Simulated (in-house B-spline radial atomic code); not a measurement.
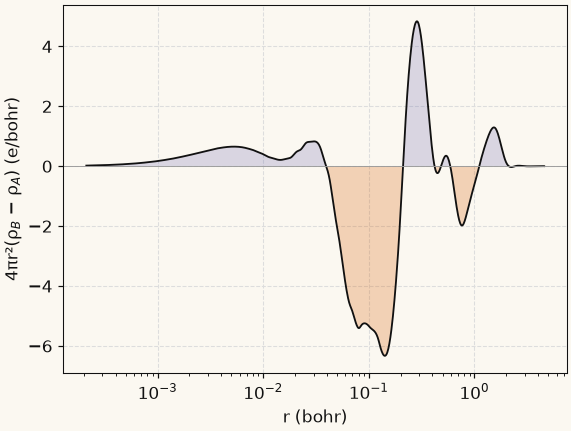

The Am⁶⁵⁺ ion was computed in two configurations: [Ar] 3d10 4s1 6d1 (open shells shared over both j by 2j + 1); [Ar] 3d9 4s2 8p1 (open shells shared over both j by 2j + 1). Level of theory: Dirac-Hartree-Fock, average of configuration, Fermi nucleus, basis-set limit. Computed with an in-house B-spline radial code.

The plot shows the radial density of run B less that of run A; on the logarithmic r axis, areas aren't charges.

Which run is A and which is B? Where does the charge move?

Answer. A is [Ar] 3d10 4s1 6d1 (open shells shared over both j by 2j + 1); B is [Ar] 3d9 4s2 8p1 (open shells shared over both j by 2j + 1). B holds 1.3 electrons more than A where the difference is positive (most at r = 0.29 bohr) and 1.3 electrons fewer where it is negative (most at r = 0.14 bohr), with no net change. The energy of B less that of A is 3706 eV.

Run times: of two timed runs behind this, the shorter took 0.89 s of wall time and the longer 1.1 s, on one thread (processor not recorded).
